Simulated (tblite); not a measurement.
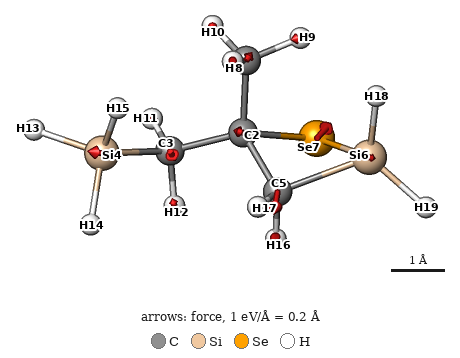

Starting geometry of C4H12SeSi2 with the computed forces as red arrows. The picture is a ball-and-stick view, seen face on.

The calculation used tblite 0.8.0, GFN2-xTB geometry optimisation, gas phase. 

Q: Is this structure relaxed? If not, where do the atoms go?

A: It isn't relaxed: the largest force vector, on Se atoms, is 3.50 eV/Å. The final displacements have little in common with the starting forces (cosine between the two patterns 0.17). The largest move after the best rigid fit is that of an H atom, 1.37 Å. By element the largest moves are H 1.37 Å, Si 0.53 Å, Se 0.48 Å, C 0.37 Å. Some distances before and after: C–Se 2.405 → 2.797 Å, C–Se 1.946 → 2.085 Å, C–C 1.477 → 1.537 Å, C–Si 1.852 → 1.909 Å. Bond angles that change, for instance: C–Si–Se 70.4° → 83.4°, C–C–Se 88.2° → 100.0°, C–C–H 118.5° → 111.5°. Among other motions, torsion angles change about C–Si by about 50°, C–C by about 40°, C–Si by about 35°. Over 166 geometry steps the energy falls by 29.6 kcal/mol.

The GFN2-xTB geometry optimisation behind this (19 atoms in its input) needed 1.3 s on one thread of Arm Neoverse V2, with a peak memory of 0.18 GiB. The host was shared with other jobs, which can slow a run.
